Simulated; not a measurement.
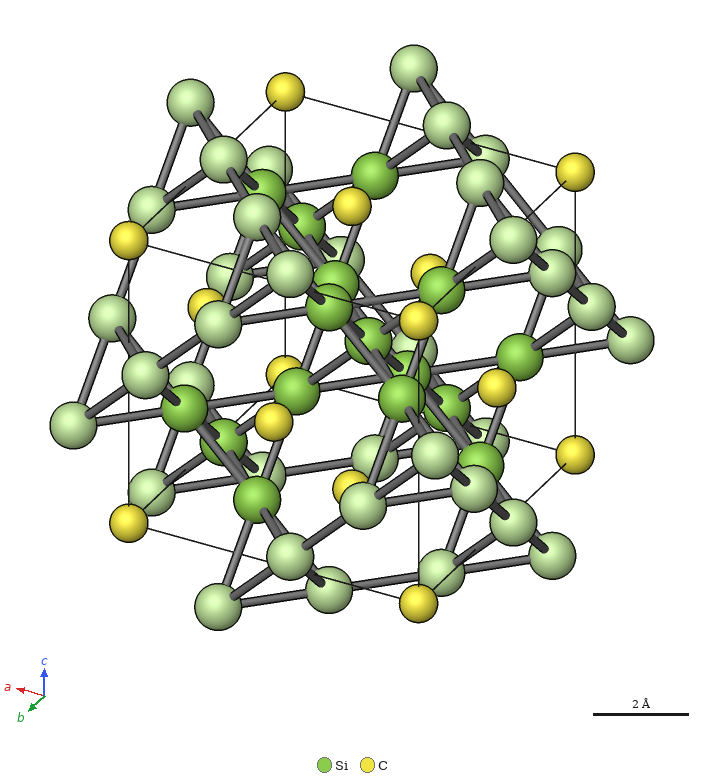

**Figure 1.** The structure (ball-and-stick view of the cell 4 times as large as that of the calculation, set on its symmetry axes, seen at an oblique angle; neighbours outside the cell are drawn fainter).

## Single-point calculation, with input and output: Si4C

The run: single-point calculation of Si4C (F-43m, 5 atoms in the cell). Method and program: DFT PBE, scalar-relativistic, plane waves, PAW, spin-polarised.

The structure was made by a generator, so it may or may not be a known phase.

### Input file
```yaml
crystal:
  lattice:
    - [0.0, 3.4680599366, 3.4680599366]
    - [3.4680599366, 0.0, 3.4680599366]
    - [3.4680599366, 3.4680599366, 0.0]
  atoms:
    - { symbol: Si, position: [0.6242413783, 0.1272758651, 0.6242413783] }
    - { symbol: Si, position: [0.6242413783, 0.6242413783, 0.6242413783] }
    - { symbol: Si, position: [0.1272758651, 0.6242413783, 0.6242413783] }
    - { symbol: Si, position: [0.6242413783, 0.6242413783, 0.1272758651] }
    - { symbol: C, position: [0.0, 0.0, 0.0], spin: 1.0 }
basis:
  ecutwfc: 420
kpoints:
  mp_grid: { grid: [4, 4, 4] }
hamiltonian:
  xc: pbe
scf:
  occupations: { method: gaussian, width: 0.1 }
  lower_state_search: "off"
output:
  forces: true
  stress: true
  eigenvalues: true
  populations: true
magnetization:
  spin_polarized: true
```

Run as:
```bash
dft run input.yaml --threads 1 --pin off --max-ram 2560MiB --backend cpu --events-out ev --progress --plain --runs-dir out
```

### Log
```
Engine: dft, x86_64-unknown-linux-gnu
Pseudopotentials: kind: paw
Pseudopotential: Si, paw, valence charge 4, recommended cutoff 420 eV (normal), Si.paw
Pseudopotential: C, paw, valence charge 4, recommended cutoff 420 eV (normal), C.paw
Functional definition: PBE
  parameter kappa = 0.804
  parameter beta = 0.06672455060314922
  exchange = pbe_x(kappa = kappa, mu = beta*pi^2/3)
  correlation = pbe_c(beta = beta)
Crystal: 5 atoms, lattice volume = 83.424 Å³
Basis set: ecut = 420 eV, 1639 PW (Γ), exchange–correlation on 72×72×72 points (8 copies of the dense FFT grid, shifted against one another)
Bands: 16, of which v1, the nominal top of the filled ones, is band 10 counted from 1 (9 counted from 0)
Symmetry: 24 space group operations
Space group: F-43m (ITA 216), of the structure as read, at distance tolerance 4.4e-5 Å
Magnetic group: BNS 216.74 (UNI 1576), of the structure as read, at distance tolerance 4.4e-5 Å
k-points: 8 of 64 (time reversal used)
Non-local potential: Si, projectors of the file, l = 0: 2, l = 1: 2, l = 2: 2
Non-local potential: C, projectors of the file, l = 0: 2, l = 1: 2, l = 2: 1
PAW form: soft (Blöchl's): semilocal exchange-correlation on the pseudo side does not see the compensation charge
PAW one-centre angular grid: Si, 110 points (default); XC on 64 Gauss nodes
PAW one-centre angular grid: C, 110 points (default); XC on 64 Gauss nodes
Starting moments: Σ|m| = 1 μB on 1 of 5 sites
Initial wavefunctions: pseudopotential atomic-orbital guess
Functional: x = pbe(κ = 0.804, μ = 0.2195149727645171), c = pbe(β = 0.06672455060314922)
SCF iter   1: F=—  HF=-2786.992837 eV  |F-HF|=—  |Δ(HF+E_count)|=         —  Δρ=2.80e-2 (↑2.80e-2 ↓1.77e-2)  dr2=3.43e0  dr2_m=4.87e-2  M=0.665 μB ∫|m|=0.678 μB  β_m=0.30  ethr=3.10e-3  ⟨swp⟩=6.4  Hψ=1650  notcnv=0
preconditioner: auto → Kerker (q_TF=auto, 2.150 Å⁻¹)  [metal: Δε(μ)=0.057 eV  Ē_g=7.973 eV  σ=0.100 eV  W_gap=0.31  n_scr=14 (ndim 8)  ℏωp=18.2 eV  f_vac=0.000  D(μ)=4.14/eV (n_scr^D=26)]
spin=Collinear: Kerker preconditioning applied to the charge; magnetization (m = ρ↑ − ρ↓) channel mixes plain (no charge-response kernel on spin).
SCF iter   2: F=—  HF=-2786.546095 eV  |F-HF|=—  |Δ(HF+E_count)|=   4.47e-1  Δρ=1.43e-2 (↑1.43e-2 ↓1.14e-2)  dr2=8.44e-1  dr2_m=2.05e-2  M=0.602 μB ∫|m|=0.670 μB  β_m=0.30  ethr=3.10e-3  ⟨swp⟩=2.1  Hψ=459  notcnv=0  defer=8
preconditioner: auto → none  [insulator: Δε(μ)=0.152 eV  Ē_g=7.867 eV  σ=0.100 eV  W_gap=0.72  n_scr=14 (ndim 8)  ℏωp=18.2 eV  f_vac=0.000  D(μ)=2.95/eV (n_scr^D=14)  ε∞_Penn≈6.3]
SCF iter   3: F=—  HF=-2786.362773 eV  |F-HF|=—  |Δ(HF+E_count)|=   1.83e-1  Δρ=7.17e-3 (↑7.17e-3 ↓6.17e-3)  dr2=1.41e-1  dr2_m=1.38e-2  M=0.552 μB ∫|m|=0.642 μB  β_m=0.30  ethr=3.10e-3  ⟨swp⟩=2.4  Hψ=373  notcnv=0  defer=8
SCF iter   4: F=—  HF=-2786.337835 eV  |F-HF|=—  |Δ(HF+E_count)|=   2.49e-2  Δρ=4.28e-3 (↑4.26e-3 ↓4.28e-3)  dr2=3.58e-3  dr2_m=1.30e-2  M=0.482 μB ∫|m|=0.592 μB  β_m=0.30  ethr=7.04e-4  ⟨swp⟩=2.2  Hψ=492  notcnv=0  defer=12
SCF iter   5: F=—  HF=-2786.347414 eV  |F-HF|=—  |Δ(HF+E_count)|=   9.58e-3  Δρ=4.19e-3 (↑3.90e-3 ↓4.19e-3)  dr2=4.58e-4  dr2_m=1.24e-2  M=0.418 μB ∫|m|=0.543 μB  β_m=0.30  ethr=1.79e-5  ⟨swp⟩=2.6  Hψ=404  notcnv=0  defer=12
SCF iter   6: F=—  HF=-2786.354683 eV  |F-HF|=—  |Δ(HF+E_count)|=   7.27e-3  Δρ=3.97e-3 (↑3.95e-3 ↓3.97e-3)  dr2=5.01e-5  dr2_m=1.20e-2  M=0.362 μB ∫|m|=0.495 μB  β_m=0.30  ethr=2.29e-6  ⟨swp⟩=2.1  Hψ=403  notcnv=0  defer=12
SCF iter   7: F=—  HF=-2786.361201 eV  |F-HF|=—  |Δ(HF+E_count)|=   6.52e-3  Δρ=3.87e-3 (↑3.87e-3 ↓3.84e-3)  dr2=2.62e-5  dr2_m=1.14e-2  M=0.310 μB ∫|m|=0.449 μB  β_m=0.30  ethr=2.50e-7  ⟨swp⟩=2.6  Hψ=479  notcnv=0  defer=11
SCF iter   8: F=—  HF=-2786.367194 eV  |F-HF|=—  |Δ(HF+E_count)|=   5.99e-3  Δρ=3.79e-3 (↑3.79e-3 ↓3.70e-3)  dr2=1.13e-5  dr2_m=1.07e-2  M=0.261 μB ∫|m|=0.403 μB  β_m=0.30  ethr=1.31e-7  ⟨swp⟩=3.1  Hψ=533  notcnv=0  defer=11
SCF iter   9: F=—  HF=-2786.372680 eV  |F-HF|=—  |Δ(HF+E_count)|=   5.49e-3  Δρ=3.62e-3 (↑3.60e-3 ↓3.62e-3)  dr2=8.67e-6  dr2_m=9.96e-3  M=0.215 μB ∫|m|=0.359 μB  β_m=0.30  ethr=5.65e-8  ⟨swp⟩=3.2  Hψ=555  notcnv=0  defer=11
SCF iter  10: F=—  HF=-2786.377683 eV  |F-HF|=—  |Δ(HF+E_count)|=   5.00e-3  Δρ=3.46e-3 (↑3.46e-3 ↓3.43e-3)  dr2=1.81e-5  dr2_m=9.06e-3  M=0.176 μB ∫|m|=0.317 μB  β_m=0.30  ethr=4.33e-8  ⟨swp⟩=3.4  Hψ=568  notcnv=0  defer=11
SCF iter  11: F=—  HF=-2786.382144 eV  |F-HF|=—  |Δ(HF+E_count)|=   4.46e-3  Δρ=3.28e-3 (↑3.28e-3 ↓3.18e-3)  dr2=2.99e-5  dr2_m=7.97e-3  M=0.142 μB ∫|m|=0.279 μB  β_m=0.30  ethr=4.33e-8  ⟨swp⟩=3.4  Hψ=575  notcnv=0  defer=11
SCF iter  12: F=—  HF=-2786.385999 eV  |F-HF|=—  |Δ(HF+E_count)|=   3.85e-3  Δρ=3.04e-3 (↑3.04e-3 ↓2.90e-3)  dr2=4.72e-5  dr2_m=6.75e-3  M=0.115 μB ∫|m|=0.244 μB  β_m=0.30  ethr=4.33e-8  ⟨swp⟩=3.1  Hψ=538  notcnv=0  defer=11
SCF iter  13: F=—  HF=-2786.389222 eV  |F-HF|=—  |Δ(HF+E_count)|=   3.22e-3  Δρ=2.78e-3 (↑2.78e-3 ↓2.61e-3)  dr2=7.09e-5  dr2_m=5.54e-3  M=0.094 μB ∫|m|=0.213 μB  β_m=0.30  ethr=4.33e-8  ⟨swp⟩=3.4  Hψ=559  notcnv=0  defer=11
SCF iter  14: F=—  HF=-2786.391835 eV  |F-HF|=—  |Δ(HF+E_count)|=   2.61e-3  Δρ=2.52e-3 (↑2.52e-3 ↓2.30e-3)  dr2=1.06e-4  dr2_m=4.43e-3  M=0.077 μB ∫|m|=0.185 μB  β_m=0.30  ethr=4.33e-8  ⟨swp⟩=3.2  Hψ=565  notcnv=0  defer=11
SCF iter  15: F=—  HF=-2786.393911 eV  |F-HF|=—  |Δ(HF+E_count)|=   2.08e-3  Δρ=2.26e-3 (↑2.26e-3 ↓2.00e-3)  dr2=1.45e-4  dr2_m=3.46e-3  M=0.064 μB ∫|m|=0.162 μB  β_m=0.30  ethr=4.33e-8  ⟨swp⟩=3.1  Hψ=548  notcnv=0  defer=10
Mixer restart at iter 15: flushing history
spin-set hold released at iteration 15 (site moments' squared step at or under half its running peak, from the soft ceiling on): the magnetisation degrees of freedom join the quasi-Newton model from the next iteration; the mixer history was flushed
SCF iter  16: F=—  HF=-2786.395493 eV  |F-HF|=—  |Δ(HF+E_count)|=   1.58e-3  Δρ=1.89e-3 (↑1.82e-3 ↓1.89e-3)  dr2=5.22e-5  dr2_m=2.63e-3  M=0.054 μB ∫|m|=0.141 μB  β_m=0.56  ethr=4.33e-8  ⟨swp⟩=2.9  Hψ=517  notcnv=0  defer=10
SCF iter  17: F=—  HF=-2786.400590 eV  |F-HF|=—  |Δ(HF+E_count)|=   5.10e-3  Δρ=2.05e-3 (↑2.05e-3 ↓2.69e-4)  dr2=8.98e-3  dr2_m=7.22e-4  M=0.027 μB ∫|m|=0.073 μB  β_m=0.17  ethr=4.33e-8  ⟨swp⟩=3.9  Hψ=677  notcnv=0  defer=9  recentre
SCF iter  18: F=—  HF=-2786.398468 eV  |F-HF|=—  |Δ(HF+E_count)|=   2.12e-3  Δρ=1.19e-3 (↑1.18e-3 ↓1.19e-3)  dr2=9.64e-6  dr2_m=1.08e-3  M=0.033 μB ∫|m|=0.091 μB  β_m=0.35  ethr=4.33e-8  ⟨swp⟩=3.5  Hψ=631  notcnv=0  defer=9
SCF iter  19: F=—  HF=-2786.400502 eV  |F-HF|=—  |Δ(HF+E_count)|=   2.03e-3  Δρ=1.42e-4 (↑1.42e-4 ↓1.10e-4)  dr2=9.73e-6  dr2_m=9.92e-6  M=-0.001 μB ∫|m|=0.003 μB  β_m=0.62  ethr=4.33e-8  ⟨swp⟩=4.2  Hψ=718  notcnv=0  defer=9
SCF iter  20: F=—  HF=-2786.400516 eV  |F-HF|=—  |Δ(HF+E_count)|=   1.38e-5  Δρ=4.76e-5 (↑4.76e-5 ↓4.26e-5)  dr2=4.58e-7  dr2_m=1.51e-6  M=0.001 μB ∫|m|=0.003 μB  β_m=0.76  ethr=4.33e-8  ⟨swp⟩=2.4  Hψ=420  notcnv=0  defer=9
SCF iter  21: F=—  HF=-2786.400520 eV  |F-HF|=—  |Δ(HF+E_count)|=   3.88e-6  Δρ=1.37e-5 (↑1.37e-5 ↓6.68e-6)  dr2=2.79e-7  dr2_m=6.62e-8  M=0.000 μB ∫|m|=0.001 μB  β_m=0.68  ethr=2.29e-9  ⟨swp⟩=2.6  Hψ=483  notcnv=0  defer=9
iter 22 did not close the SCF: its close was put off for a magnetic moment that had not settled (scf_convergence_deferred on its scf_iter line)
SCF iter  22: F=-2786.400520 eV  HF=-2786.400520 eV  |F-HF|=1.89e-8  |Δ(HF+E_count)|=   9.70e-8  Δρ=3.81e-6 (↑3.01e-6 ↓3.81e-6)  dr2=3.43e-9  dr2_m=8.70e-9  M=0.000 μB ∫|m|=0.000 μB  β_m=0.74  ethr=5.00e-10  ⟨swp⟩=6.7  Hψ=1335  notcnv=0
iter 23 did not close the SCF: its close was put off for a magnetic moment that had not settled (scf_convergence_deferred on its scf_iter line)
SCF iter  23: F=-2786.400520 eV  HF=-2786.400520 eV  |F-HF|=1.42e-9  |Δ(HF+E_count)|=   2.86e-8  Δρ=9.29e-7 (↑8.40e-7 ↓9.29e-7)  dr2=4.18e-11  dr2_m=5.94e-10  M=0.000 μB ∫|m|=0.000 μB  β_m=0.87  ethr=1.71e-11  ⟨swp⟩=1.3  Hψ=866  notcnv=0
SCF iter  24: F=-2786.400520 eV  HF=-2786.400520 eV  |F-HF|=2.27e-12  |Δ(HF+E_count)|=   2.08e-9  Δρ=8.07e-8 (↑6.67e-8 ↓8.07e-8)  dr2=7.59e-12  dr2_m=3.24e-12  M=0.000 μB ∫|m|=0.000 μB  ethr=1.00e-12  ⟨swp⟩=1.0  Hψ=906  notcnv=0
WARN: the starting moments were not kept: the SCF closed with an absolute magnetisation of 4.6e-6 μB, where they sum to 1 μB in size (1 site). That is at most 0.1 of that sum. Measured as dr2_m measures the in/out step, that magnetisation stands 1.5e-12 eV from none, at or under the dr2_threshold of 1.0e-7 eV: it is no larger than a step whose dr2_m would equal this threshold. The system may hold no moment; this SCF shows only that its start led to no more than that. To try another start: raise the starting moments (crystal.atoms[].spin, magnetization.per_species, magnetization.initial_magnetization, or on a non-collinear deck that types none of these the spinor_matrix: blocks that start its atoms; where the total moment is fixed, keep their sum and leave initial_magnetization as it is; typed ones take the place of any that the run laid by itself, positive ones on a crystal's lanthanoids without a Hubbard term where scf.initial_density.shell_occupations: [] is typed) or, if the notice of its spin-set hold's release reads "site moments contracting" or "site moments show no strong build", lengthen the hold (scf.mixing.spin_hold: { on: { confirm: 4 } }). Each may lead to a state that holds a moment. A second SCF, from the converged charge density, with the starting moments and any scf.initial_density.shell_occupations laid on it anew, would have followed, and was not run: the deck does not ask for one (magnetization.retry_lost_moments is false, the default). To let it run, set magnetization.retry_lost_moments: true and run the deck again, where that key's refused combinations let it; where memory then withholds it, that run's warning says so.
SCF 1 converged in 24 iterations: F = -2786.400520 eV  dr2 = 7.59e-12
  greatest PAW one-centre occupation: 0.763 electrons in one spin orbital (limit 2), on the C atom at site 4 (counted from 0), in its partial waves of l = 0
```

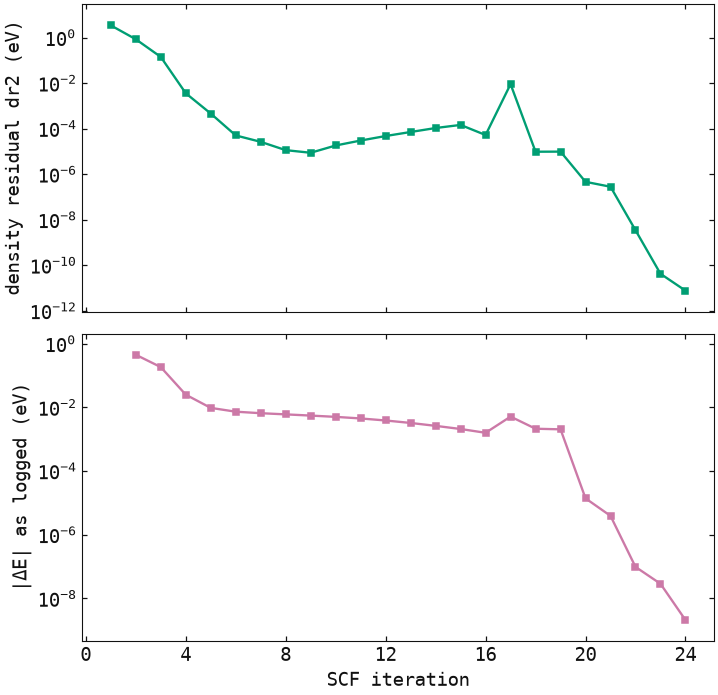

**Figure 2.** Convergence of the self-consistent field: density residual dr2 and size of the energy change against the SCF iteration. The residual falls unevenly and jumps up by a factor of two or more 2 times on the way down.

```
SCF converged after 24 iterations
Magnetization: 0.0000 μB (10.0000 up, 10.0000 down)
Absolute magnetization: 0.0000 μB (∫|ρ↑−ρ↓|, with the PAW one-centre terms)
Spin contamination: 0.0000 ħ² per cell (⟨S²⟩ above its minimum at these occupations)
Per-site moments (μB) at R_I (Å): [(5.905818363724297e-10, 1.0054299021356166), (5.905818301760232e-10, 1.0054299021356166), (5.90581841567058e-10, 1.0054299021356166), (5.905818460936725e-10, 1.0054299021356166), (1.3683418598952725e-6, 1.1868301117568971)]
Free energy (F): -2786.400520 eV
Harris-Foulkes:  -2786.400520 eV  (|F-HF|=2.27e-12)
Internal energy: -2786.396009 eV  (E = F + TS)
E sigma→0 (E₀):  -2786.398265 eV
Entropy (-TS):   -0.004511 eV (-0.902 meV/atom)
Fermi energy:    7.143081 eV
--- Per-component energies (eV) ---
  E_band       = 31.324958
  E_kinetic    = 236.696856
  E_local      = -186.341457  (includes V_loc(G=0)·N_el)
  E_nonlocal   = 131.701640
  E_hartree    = 52.420114
  E_xc         = -266.569209
  E_vxc        = -243.339511  (∫ρ·V_xc dr)
  E_paw        = -2146.495602  (= ΣΔE_a)
  E_vpaw       = -12.232799  (= ΣTr[D̂ρ^β])
  E_aug_tail   = 0.000028  (compensation charges beyond the density's cutoff)
  E_ewald      = -607.808379
  E_smearing   = -0.004511  (= −TS)
  E_closure    = 0.000000  (closes the sum)
  Σ components = -2786.400520   (vs F -2786.400520, Δ=0.00e0)
--- Forces (eV/Å), atoms counted from 1 ---
  atom   1  Si    -0.00490243     0.00490243    -0.00490243
  atom   2  Si     0.00490243     0.00490243     0.00490243
  atom   3  Si     0.00490243    -0.00490243    -0.00490243
  atom   4  Si    -0.00490243    -0.00490243     0.00490243
  atom   5  C      0.00000000     0.00000000     0.00000000
  max |Σ_I F_I| component: 2.80e-16 eV/Å
--- Stress (GPa, compression-positive) ---
        0.113776      -0.000000      -0.000000
       -0.000000       0.113776       0.000000
       -0.000000       0.000000       0.113776
  P = ⅓ Tr σ = 0.1138 GPa (1.138 kbar)
--- Band table (eV; the first three rows and the last of 16) ---
  k-point 0 ↑: bands = ["-6.5521", "-1.2575", "0.0432", "2.5352", "2.5352", "2.5352", "2.9823", "2.9823", "2.9823", "6.2111", "6.2111", "6.8907", "6.8907", "6.8907", "10.0521", "14.3749"]
  k-point 1 ↑: bands = ["-6.0878", "-2.2347", "-0.9236", "1.8141", "1.8141", "2.1990", "3.5739", "3.5739", "5.8079", "5.8079", "5.9598", "6.6268", "8.7137", "8.7137", "11.6082", "12.5388"]
  k-point 2 ↑: bands = ["-5.1842", "-3.7941", "-1.2813", "1.5289", "1.5289", "2.5491", "3.3193", "3.3193", "6.2981", "7.2927", "7.2927", "8.9192", "8.9192", "9.0876", "11.0558", "11.1548"]
  k-point 7 ↓: bands = ["-4.0293", "-4.0050", "-2.9973", "-0.1349", "1.8362", "3.0781", "3.7390", "5.7109", "6.8816", "7.3455", "7.6206", "7.7140", "9.0851", "10.3016", "10.3200", "10.6523"]
--- Löwdin populations: 5 sites ---
  site symbol       q [e]    m [muB]
     0     Si      3.7860    -0.0000
     1     Si      3.7860    -0.0000
     2     Si      3.7860    -0.0000
     3     Si      3.7860    -0.0000
     4      C      4.4422     0.0000
  spilling = 0.020679 (of n_electrons = 20.000000)
```

### File populations.tsv
```
# site	symbol	l	j	q_up	q_dn
# orbitals = lowdin
# n_electrons = 20.000000
# spilling = 0.020679
0	Si	0_3S	-	0.656517	0.656517
0	Si	1_3P	-	1.236507	1.236507
1	Si	0_3S	-	0.656517	0.656517
1	Si	1_3P	-	1.236507	1.236507
2	Si	0_3S	-	0.656517	0.656517
2	Si	1_3P	-	1.236507	1.236507
3	Si	0_3S	-	0.656517	0.656517
3	Si	1_3P	-	1.236507	1.236507
4	C	0_2S	-	0.949116	0.949116
4	C	1_2P	-	1.272002	1.272001
```

### Key numbers

- outcome: converged
- space group (tolerance 0.01 Å): F-43m (216)
- electrons treated: 20
- free energy: −2786.4005 eV
- Fermi energy: 7.143 eV
- gap on the k-point mesh: none (metallic)
- net moment of the cell: 0.00 μB
- integrated absolute moment: 0.00 μB
- pressure: 0.11 GPa
- largest force (length of the vector): 0.008 eV/Å
- hardware: 1 thread of AMD EPYC (Zen 3), 189 GiB of memory available, shared host
- wall time: 12 s
- peak memory: 0.33 GiB

### Remarks

Warnings of the run: some starting moments were not kept.
